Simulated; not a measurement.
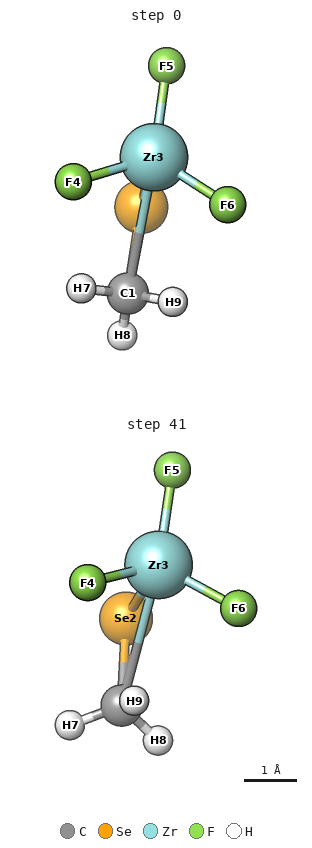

The structure of CH₃F₃SeZr before (top) and after (bottom) a relaxation, at one scale.

Style: ball-and-stick. Shown from a free direction.

The start comes from GFN2-xTB.

Level of theory: RKS PBE0-D4/def2-TZVP. Settings: force threshold 0.005 eV/Å; at most 150 steps.

**Describe what moved and what it gained.**

The atom that moves furthest after the best rigid fit is H7 (0.95 Å). Largest moves by element: H 0.95 Å, F 0.48 Å, Se 0.30 Å, C 0.15 Å, Zr 0.11 Å. Near-neighbour distances that change, for instance: C1–Zr3 2.981 → 3.108 Å, Se2–Zr3 2.491 → 2.545 Å, Zr3–F5 1.844 → 1.891 Å, Zr3–F4 1.854 → 1.898 Å. Bond angles that change, for instance: Zr3–C1–H7 80.7° → 124.1°, Zr3–C1–H8 163.6° → 124.8°, Zr3–C1–H9 76.2° → 58.9°. The energy falls by 23.8 kJ/mol in 35 accepted moves (41 points after the start). Largest force component: 1.3 eV/Å at the start, 0.0027 eV/Å at the end. The line search rejected the trial steps at points 6, 18, 25, 29, 36, 40 of the run, counted from 0. The forces were under the threshold at step 9 (counted from 0), but the run went on from there.

Run time: a run of the PBE0-D4/def2-TZVP relaxation behind this (9 atoms in its input) needed 4.7 min of wall time on 4 threads of Arm Neoverse V1. Launch command: `dft run in.yaml --threads 4 --pin off --events-out ev --progress --plain --max-ram 11315MiB`. The host was shared with other jobs. The program was a development build.
